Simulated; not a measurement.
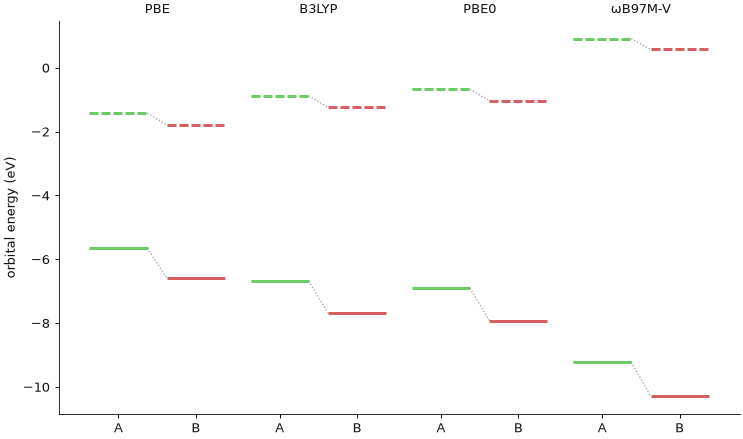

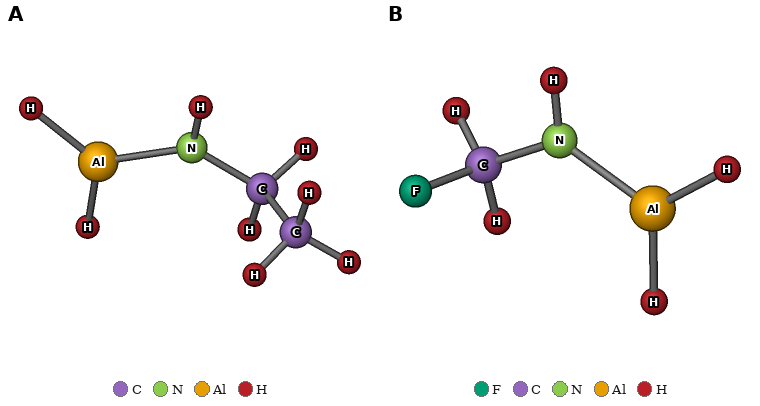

One change: A, C₂H₈AlN (SMILES CC[NH][AlH2]), becomes B, CH₅AlFN (SMILES FC[NH][AlH2]). CH₃ on C is replaced by F. HOMO (solid) and LUMO (dashed) computed in def2-TZVPP at PBE0-D4/def2-TZVP geometries, both minima by their frequencies, gas phase. Empty levels above zero depend strongly on the basis.

**What does the change do to HOMO and LUMO?**

PBE: the HOMO falls by 0.93 eV, the LUMO falls by 0.36 eV, and the separation goes from 4.23 to 4.80 eV. B3LYP: the HOMO falls by 1.00 eV, the LUMO falls by 0.36 eV, and the separation goes from 5.80 to 6.45 eV. PBE0: the HOMO falls by 1.02 eV, the LUMO falls by 0.35 eV, and the separation goes from 6.22 to 6.90 eV. ωB97M-V: the HOMO falls by 1.06 eV, the LUMO falls by 0.34 eV, and the separation goes from 10.14 to 10.86 eV.

**Do the functionals agree on the effect?**

They agree on the direction for both levels; the HOMO shift lies between −1.06 and −0.93 eV and the LUMO shift between −0.36 and −0.34 eV, while the separations themselves differ by up to 6.1 eV between functionals.

Caveats: one conformer of each flexible molecule.
